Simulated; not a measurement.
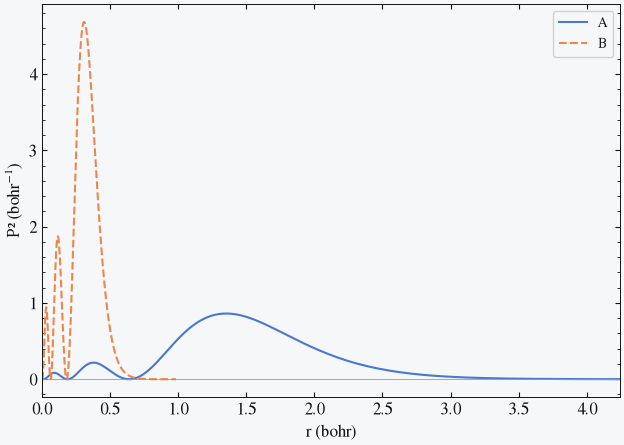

Two nuclei with the same 33 electrons, [Ar] 3d10 4s2 4p3 (high spin), were computed: Np⁶⁰⁺; Rb⁴⁺. Level of theory: non-relativistic Kohn-Sham, r2SCAN, spin-polarised, spherical densities, point nucleus. Computed with the in-house radial solver.

The plot shows P² of the 4p up orbital in both runs.

### Assign A and B.

A is Rb⁴⁺ (⟨r⟩ = 1.52 bohr, eigenvalue −62.7 eV); B is Np⁶⁰⁺ (⟨r⟩ = 0.311 bohr, eigenvalue −3841 eV). The larger nuclear charge pulls the orbital in.

Run times: of two timed runs behind this, the shorter took 0.14 s of wall time and the longer 0.17 s, on one thread (processor not recorded).
